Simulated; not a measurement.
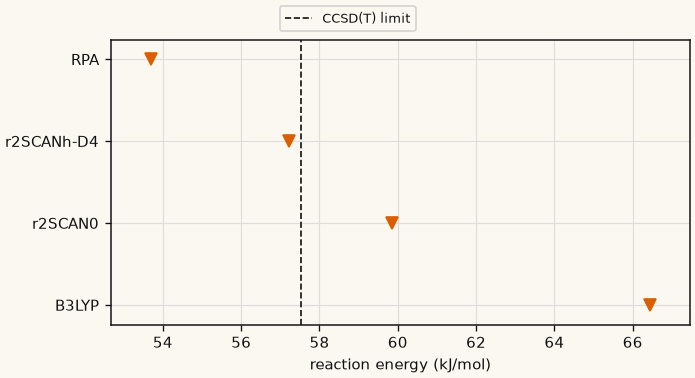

Electronic reaction energy of H₂Se₂ ([SeH][SeH]) + CH₄FN (NCF) → CH₄FNSe (NC(F)[SeH]) + H₂Se ([SeH2]) (SMILES in brackets) at several levels (functionals in def2-TZVPP unless a basis is named), isolated molecules at PBE0-D4 triple-zeta geometries, minima by their frequencies, no zero-point or thermal terms. The line is frozen-core CCSD(T) at the basis limit (MP2 extrapolated from triple and quadruple zeta, plus CCSD(T) less MP2 in a smaller set). RPA holds a correlation term that converges slowly with the basis, so part of the distance to the limit is basis error. No dispersion term is added to r2SCAN0 and B3LYP.

Question: What do zero-point energy and temperature add?

Answer: Zero-point change −13.9 kJ/mol; at 298.15 K and 1 bar the CCSD(T) limit plus thermal terms gives an enthalpy of reaction of 46.2 and a free energy of 46.5 kJ/mol (harmonic PBE0-D4 modes, ideal gas).

Question: Give the values.

Answer:
```csv
level,kJ/mol,less CCSD(T) limit
RPA,53.7,−3.8
r2SCANh-D4,57.2,−0.3
r2SCAN0,59.9,2.3
B3LYP,66.4,8.9
CCSD(T) limit,57.5,0.0
```

Caveats: no scalar relativity up to krypton; outer-core shells are correlated without core-valence functions, which makes the correlated values less sure.
